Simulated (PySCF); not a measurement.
## Electronic structure of C5H7ClGaN in real space

```xyz
15

C    -2.4049    2.1212    1.0114
C    -1.8819    1.0599    0.7676
Ga   -1.1395   -0.7018    0.4119
C    -1.5082   -1.4969   -1.3958
Cl   -3.1070   -1.8273   -0.5653
N     0.8445   -0.0489    0.1908
C     1.8986    0.2374   -0.1574
C     3.2171    0.5925   -0.5652
H    -2.8501    3.0548    1.2215
H    -0.8438   -1.6582    1.5685
H    -1.7517   -0.9035   -2.2789
H    -1.1405   -2.4694   -1.7281
H     3.8996   -0.2274   -0.3410
H     3.2270    0.7888   -1.6371
H     3.5363    1.4869   -0.0303
```

Geometry: GFN2-xTB.

Method: wB97X-D/def2-SVPD, SCF density, gas phase (PySCF 2.14.0).

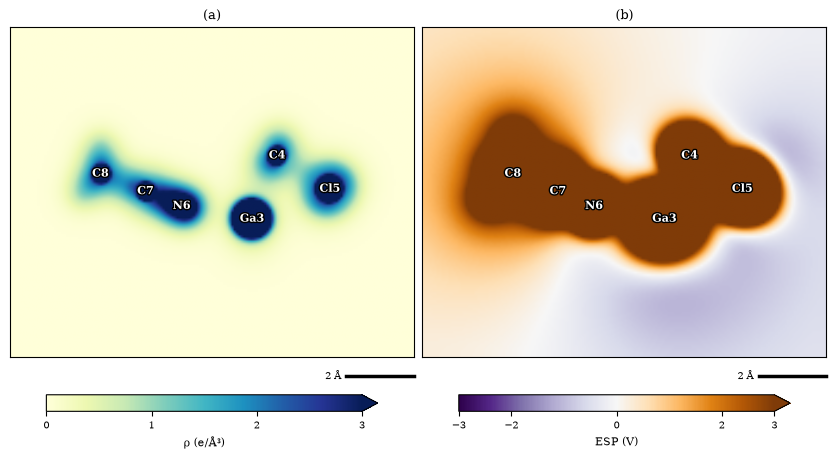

Figure 1. (a) electron density; (b) molecular electrostatic potential on the plane of atoms Ga3, C4 and Cl5.

### Read the bonding off the picture.

- The section cuts through Ga, C, Cl and N sites.
- C–N (1.15 Å): ρ at the midpoint is about 3.5 e/Å³.
- C–Cl (1.83 Å): the density is about 1.2 e/Å³ at the midpoint, with its minimum of 1 e/Å³ about 0.8 Å from C.
- Ga–N (2.10 Å): ρ is about 0.43 e/Å³ halfway.
- Ga–Cl (2.47 Å): ρ is about 0.33 e/Å³ halfway.
- In this plane, outside the dense part of the molecule, the potential is most negative (−1.1 V) near C2, which lies off the plane.

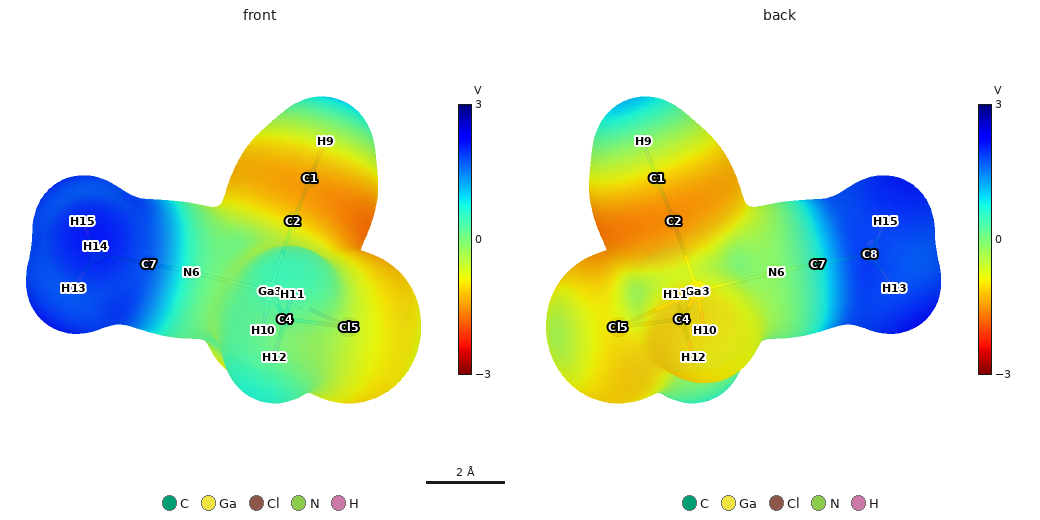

Figure 2. The molecular electrostatic potential painted on the density surface at 0.002 e/bohr³, seen from the front and from behind; red is negative and blue positive.

### Where is the surface potential most negative and most positive?

The most negative region (about −1.7 V) lies over C1 and C2, the most positive (about +2.1 V) over H13, H14 and H15.

### What dipole moment does the calculation give?

Its dipole moment is 8.86 D.

Timing: the TDDFT wB97X-D/def2-SVPD run behind this (15 atoms in its input) took 2.5 min on one thread of Arm Neoverse N1, with a peak memory of 1.1 GiB. The host was shared, so the time is rough.
